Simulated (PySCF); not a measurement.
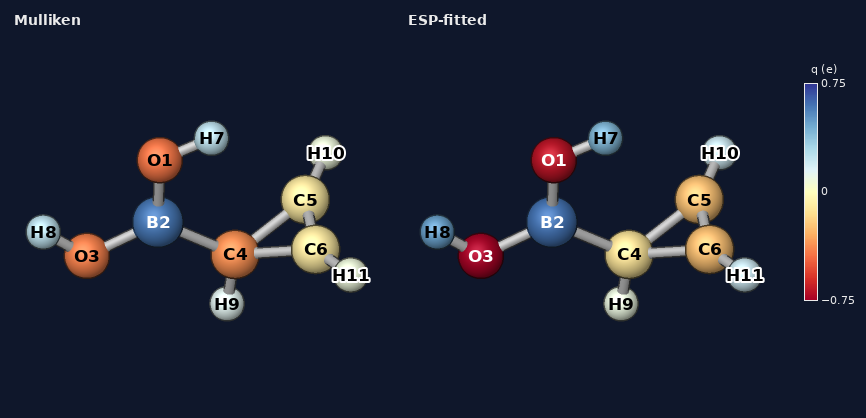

Atomic charges of one calculation by 2 schemes, on one colour scale. The computed structure is the end point of a GFN2-xTB optimisation. No frequency run is at hand to confirm it as a minimum. Method: PBE0/pcSseg-1 (PySCF 2.14.0).

Question. Which scheme gives the most polar picture (largest mean size of the charges)?

Answer. The ESP-fitted charges are the largest in size here.

Question. On which atom do the schemes disagree most?

Answer. On O3 (from −0.74 to −0.40 e).

List the charges (e), one line for each set of equivalent atoms.

```
    atom  Mulliken  ESP-fitted
      O1     −0.43       −0.68
      B2      0.59        0.60
      O3     −0.40       −0.74
      C4     −0.36       −0.11
  C5, C6     −0.09       −0.23
      H7      0.24        0.41
      H8      0.24        0.48
      H9      0.13        0.09
H10, H11      0.08        0.20
```

The geometry is semi-empirical. Around B such bond lengths and angles can be off by a tenth of an ångström or more and by several degrees, and values that hang on the shape move with them.

The PBE0/pcSseg-1 NMR shielding run behind this (11 atoms in its input) took 9.8 s (wall time) on one thread of Arm Neoverse V1, with a peak memory of 0.57 GiB. The host was shared, so the time is rough.
